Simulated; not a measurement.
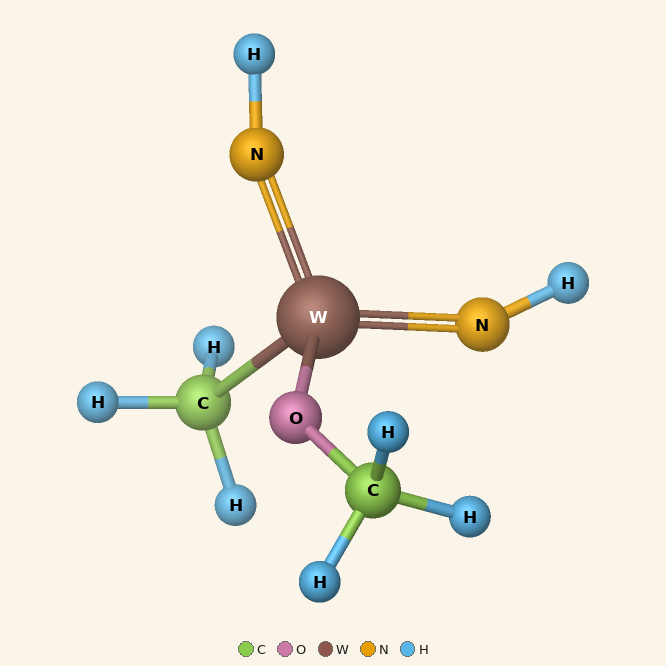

Starting geometry of the run.

Input:

```yaml
crystal:
  periodic: [false, false, false]
  atoms:
    - {symbol: C, position_ang: [-0.742773, -0.924764, 2.254985]}
    - {symbol: O, position_ang: [-0.705505, -0.823179, 0.857745]}
    - {symbol: W, position_ang: [-0.161706, 0.397052, -0.463409]}
    - {symbol: C, position_ang: [1.307563, -0.508378, -1.702894]}
    - {symbol: N, position_ang: [0.657012, 1.787595, 0.222446]}
    - {symbol: N, position_ang: [-1.446683, 0.825505, -1.573860]}
    - {symbol: H, position_ang: [-1.759870, -0.742500, 2.614331]}
    - {symbol: H, position_ang: [-0.448701, -1.937237, 2.544587]}
    - {symbol: H, position_ang: [-0.062890, -0.207787, 2.725447]}
    - {symbol: H, position_ang: [1.646177, 0.174459, -2.483898]}
    - {symbol: H, position_ang: [0.883387, -1.395865, -2.181505]}
    - {symbol: H, position_ang: [2.172219, -0.798017, -1.098661]}
    - {symbol: H, position_ang: [0.791951, 2.778250, 0.352171]}
    - {symbol: H, position_ang: [-2.130171, 1.374866, -2.067484]}
basis:
  gaussian: {orbitals: def2-SVP}
hamiltonian: {xc: {name: revPBE}}
md: {timestep: 1 fs, n_steps: 30, ensemble: nve, temperature: 500, initial_velocities: maxwell_boltzmann, seed: 435}
```

Command:

```sh
dft run in.yaml --threads 4 --pin off --events-out ev --progress --plain --max-ram 11315MiB
```

What the program printed (its end):

```
mean field -9053.43062909 eV, -332.7074389834 hartree, gradient 7.8e-6 eV, S^2 0.000000; 0 other end points of the search recorded, 0 dependent functions left out
the calculation of the forces begins
reference -9053.43071511 eV, -332.7074421447 hartree; 28, 28 occupied and 114, 114 virtual orbitals, 1574 factors
1574 factors; their error is unknown
mean field -9053.43062909 eV, -332.7074389834 hartree, gradient 1.4e-5 eV, S^2 0.000000; 1 other end points of the search recorded, 0 dependent functions left out
the calculation of the forces begins
reference -9053.43071511 eV, -332.7074421447 hartree; 28, 28 occupied and 114, 114 virtual orbitals, 1574 factors
md step    30: t =    30.00 fs  T =   158.9 K  F+E_penalty+E_count = -9053.43062909 eV  E_kin = 0.246440 eV  conserved = -9053.18418915 eV  (37 SCF iters)
Total energy: -9053.43071511 eV, -332.7074421447 hartree
Atom 0 at    -0.813328    -1.022175     2.343681 Å, force    -0.947075    -0.346994     0.896886 eV/Å
Atom 1 at    -0.631306    -0.857057     0.947806 Å, force    -0.288989     0.483762     0.247965 eV/Å
Atom 2 at    -0.176228     0.417255    -0.464292 Å, force    -0.153101    -4.345598     0.206167 eV/Å
Atom 3 at     1.352487    -0.439846    -1.733260 Å, force     1.205489     0.440658     0.461307 eV/Å
Atom 4 at     0.787348     1.714050     0.112375 Å, force     1.399816     4.024851     1.235190 eV/Å
Atom 5 at    -1.470560     0.714959    -1.635613 Å, force     1.360322    -1.140207     1.510084 eV/Å
Atom 6 at    -1.838866    -0.755531     2.769972 Å, force     0.204626     0.048995    -1.030101 eV/Å
Atom 7 at    -0.757598    -2.117097     2.653674 Å, force     0.525767     0.713349    -0.435103 eV/Å
Atom 8 at    -0.174083    -0.371538     2.989766 Å, force     0.526170    -0.324421    -0.353080 eV/Å
Atom 9 at     1.959969     0.439158    -2.176814 Å, force    -0.853553    -1.241899     0.078976 eV/Å
Atom 10 at     0.961780    -1.172945    -2.459397 Å, force    -0.081357     0.243491    -0.414266 eV/Å
Atom 11 at     2.102583    -1.025853    -1.107434 Å, force    -0.520492     0.519287    -0.127138 eV/Å
Atom 12 at     1.133838     2.688570     0.324902 Å, force    -0.369260    -1.119355    -0.306150 eV/Å
Atom 13 at    -1.998623     1.316710    -2.165578 Å, force    -2.008362     2.044080    -1.970735 eV/Å
Dipole moment:     0.071391     0.258684     0.262677 e Å
```

The run converged.

Time and hardware: the run behind this (14 atoms in its input) took 52 s of wall time on 4 threads of AMD EPYC 7R43. The host was shared with other jobs. The program was a development build.
